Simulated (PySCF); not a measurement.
# BH2F (SMILES [H]B([H])F) at CCSDT/STO-3G

Aim: the vertical ionisation energy of BH2F at CCSDT/STO-3G, from 2 runs. The job is set up through a Python script.

The calculation is run with PySCF 2.14.0.

7 further runs of the same task are left out: 7 set aside as unsound or not needed.

### 1 The system as given

BH2F: 4 atoms, total charge 0, spin state singlet. As SMILES, `[H]B([H])F`. The shape is that of a GFN2-xTB optimisation.

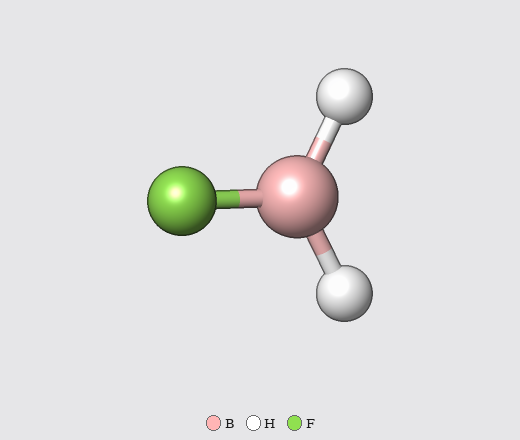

Viewed from a chosen angle; boron pink, hydrogen white, fluorine green.

### 2 A single-point energy at CCSDT/STO-3G

run.py

```python
# BH2F
from pyscf import gto, cc

mol = gto.Mole()
mol.atom = '''
B        0.029990       0.049200       0.000600
H        1.198420      -0.033970       0.015630
H       -0.578270       1.050180      -0.019450
F       -0.650140      -1.065400       0.003230
'''
mol.basis = 'sto-3g'
mol.verbose = 3
mol.charge = 0
mol.max_memory = 1860
mol.build()

myscf = mol.RHF()
myscf.conv_tol = 1e-10
myscf.kernel()
if not myscf.converged:
    myscf = myscf.newton().run(myscf.mo_coeff, myscf.mo_occ)

mycc = cc.CCSDT(myscf, frozen=2)
mycc.kernel()
energy = mycc.e_tot
print('E = %.10f Eh' % energy)
```

The run is started by

```console
$ OMP_NUM_THREADS=1 python run.py
```

What it wrote:

```text
converged SCF energy = -123.602860615833
_make_eris_incore_RCCSDT

WARN: A large `blksize` is being used, which may cause large memory consumption
      for storing contraction intermediates. If memory is sufficient, consider using
      `pyscf.cc.rccsdt_highm.RCCSDT` instead.

WARN: A large `blksize_oovv` is being used, which may cause large memory consumption
      for storing contraction intermediates. If memory is sufficient, consider using
      `pyscf.cc.rccsdt_highm.RCCSDT` instead.

WARN: A large `blksize_oooo` is being used, which may cause large memory consumption
      for storing contraction intermediates. If memory is sufficient, consider using
      `pyscf.cc.rccsdt_highm.RCCSDT` instead.

RCCSDT converged
E(RCCSDT) = -123.6853794044163   E_corr = -0.08251878858344805
E_corr(same-spin) = -0.0114880314942257
E_corr(oppo-spin) = -0.0710307570892224
E = -123.6853794044 Eh
```

Wall time 1 s (1 thread of Arm Neoverse V1, shared host); peak memory 0.12 GiB.

### 3 The doublet cation

mol.xyz

```xyz
4

B      0.029990     0.049200     0.000600
H      1.198420    -0.033970     0.015630
H     -0.578270     1.050180    -0.019450
F     -0.650140    -1.065400     0.003230
```

calc.py

```python
from pyscf import gto, cc

mol = gto.Mole()
mol.atom = 'mol.xyz'
mol.max_memory = 1860
mol.spin = 1
mol.charge = 1
mol.verbose = 4
mol.basis = 'sto-3g'
mol.build()

calc0 = mol.UHF()
calc0.conv_tol = 1e-10
calc0.kernel()
if not calc0.converged:
    calc0 = calc0.newton().run(calc0.mo_coeff, calc0.mo_occ)

mycc = cc.CCSDT(calc0, frozen=2)
mycc.kernel()
etot = mycc.e_tot
print(f'total energy: {etot:.8f} hartree')
```

The run is started by

```console
$ OMP_NUM_THREADS=1 python calc.py
```

What it wrote:

```text
PySCF version 2.14.0

[INPUT] num. atoms = 4
[INPUT] num. electrons = 15
[INPUT] charge = 1
[INPUT] spin (= nelec alpha-beta = 2S) = 1
[INPUT] symmetry False subgroup None
[INPUT] Mole.unit = angstrom
[INPUT] Symbol           X                Y                Z      unit          X                Y                Z       unit  Magmom
[INPUT]  1 B      0.029990000000   0.049200000000   0.000600000000 AA    0.056672886476   0.092974525329   0.001133835675 Bohr   0.0
[INPUT]  2 H      1.198420000000  -0.033970000000   0.015630000000 AA    2.264685582201  -0.064193996451   0.029536419327 Bohr   0.0
[INPUT]  3 H     -0.578270000000   1.050180000000  -0.019450000000 AA   -1.092771926052   1.984552581496  -0.036755173123 Bohr   0.0
[INPUT]  4 F     -0.650140000000  -1.065400000000   0.003230000000 AA   -1.228586542625  -2.013314213112   0.006103815382 Bohr   0.0

[... 84 lines left out ...]
converged SCF energy = -123.235764709306  <S^2> = 0.76019992  2S+1 = 2.010174
[... 17 lines left out ...]
WARN: A large `blksize_v_aaa` is being used, which may cause large memory consumption
[... 3 lines left out ...]
WARN: A large `blksize_v_aab` is being used, which may cause large memory consumption
[... 10 lines left out ...]
Init t2, MP2 energy = -0.0514062559777877
[... 19 lines left out ...]
UCCSDT converged
[... 3 lines left out ...]
total energy: -123.32374751 hartree
```

Wall time 1.4 s (1 thread of Arm Neoverse V1, shared host); peak memory 0.12 GiB.

### 4 Outcome

Level: CCSDT/STO-3G, 2 core orbitals frozen.

| quantity | value |
| --- | --- |
| singlet BH2F: total energy | -123.68538 Eh |
| singlet BH2F: dipole moment (Hartree–Fock density) | 0.19 D |
| singlet BH2F: HOMO energy (Hartree–Fock orbitals) | -11.04 eV |
| singlet BH2F: LUMO energy (Hartree–Fock orbitals) | 7.54 eV |
| singlet BH2F: HOMO–LUMO gap (Hartree–Fock orbitals) | 18.58 eV |
| singlet BH2F: correlation energy (2 core orbitals frozen) | -82.5 mEh |
| singlet BH2F: T1 diagnostic | 0.020 |
| doublet cation: total energy | -123.32375 Eh |
| doublet cation: HOMO energy (Hartree–Fock orbitals) (highest over α and β) | -22.55 eV |
| doublet cation: LUMO energy (Hartree–Fock orbitals) (lowest over α and β) | -8.24 eV |
| doublet cation: correlation energy (2 core orbitals frozen) | -88.0 mEh |
| doublet cation: ⟨S²⟩ of the reference determinant | 0.760 |
| doublet cation: T1 diagnostic | 0.060 |
| vertical ionisation energy (to the doublet cation) | 9.841 eV |

The vertical ionisation energy comes to 9.84 eV (949 kJ/mol). In a minimal basis such a difference can be off by several eV, whatever the method. The T1 diagnostic (doublet cation) of 0.060 is above the customary mark for such species, so a single reference may not serve. Mulliken charges (doublet cation) of the mean-field density run from +0.13 on H2 to +0.44 on B1; they depend strongly on the basis.
